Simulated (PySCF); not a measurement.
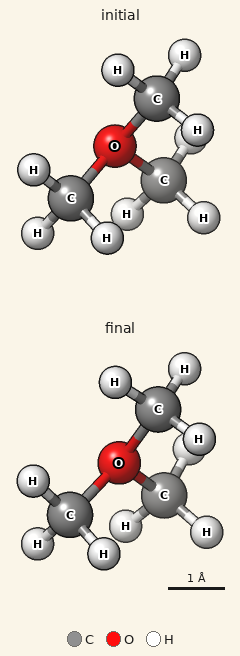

The structure of C₃H₉O (charge +1) before (top) and after (bottom) a relaxation, at one scale.

The picture is a ball-and-stick view, seen from a free direction.

The start comes from GFN2-xTB. Its atoms were then displaced at random by about 0.01 Å.

Computed with PBE0-D3(BJ)/def2-SVP geometry optimisation, gas phase in PySCF 2.14.0, density-fitted response routines. 

**What changed between the two?**

After 9 geometry steps the energy has fallen by 5.98 kcal/mol. The atom that moves furthest after the best rigid fit is the O atom (0.12 Å). Largest moves by element: O 0.12 Å, H 0.09 Å, C 0.07 Å. Among the contacts that change: C–H 1.141 → 1.095 Å, C–O 1.430 → 1.460 Å, C–H 1.072 → 1.095 Å, C–H 1.118 → 1.099 Å. Among the angles between lasting bonds that change: C–O–C 110.0° → 115.3°, H–C–H 106.7° → 111.9°, C–O–C 110.7° → 115.3°.

The PBE0-D3(BJ)/def2-SVP geometry optimisation behind this (13 atoms in its input) took 62 s of wall time on one thread of AMD EPYC, with a peak memory of 0.43 GiB. The host was shared, so the time is rough.
